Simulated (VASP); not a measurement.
# The band structure of 1T-PtS₂ monolayer

1T-PtS₂ monolayer, with a = 3.533 Å in the plane. The plot shows bands calculated in VASP with the PBE functional (a plane-wave cutoff of 350 eV and 12 × 12 × 1 k-points). Dots are the computed points. Zero is the top of the valence band.

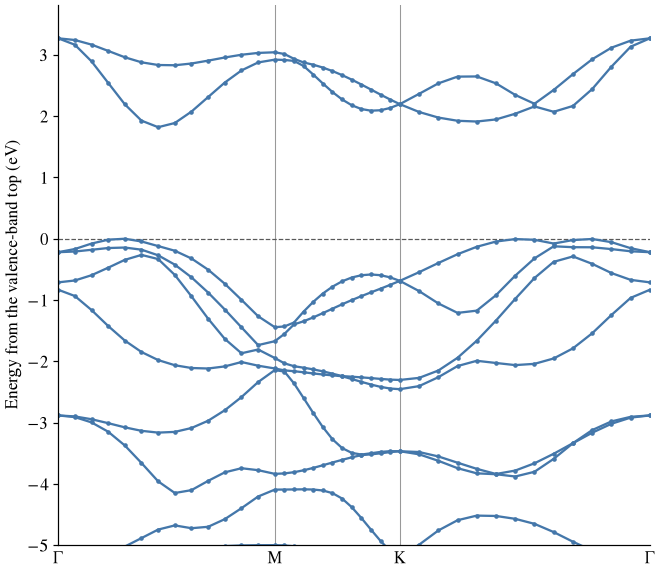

## Exercises

1. Where on the path does the valence band peak?
2. Where is the bottom of the conduction band?
3. Is the gap on this path direct, and how large is it?

## Answers

1. Between Γ and M (about 31 % of the way from Γ). Another maximum, between Γ and K (about 23 % of the way from Γ), lies only 4 meV lower.
2. Between Γ and M (about 46 % of the way from Γ).
3. Indirect, 1.82 eV; the smallest vertical gap is 1.94 eV.

Gaps from PBE tend to fall short of measured ones, often by a third or more. Spin–orbit coupling is left out.

The run (VASP, SCF and bands, PBE+D3(BJ), PtS2, 3 atoms, k-mesh 12×12×1, cutoff 350 eV) took 22 s on 4 MPI ranks of AMD EPYC 7R43 (Zen 3), shared host.
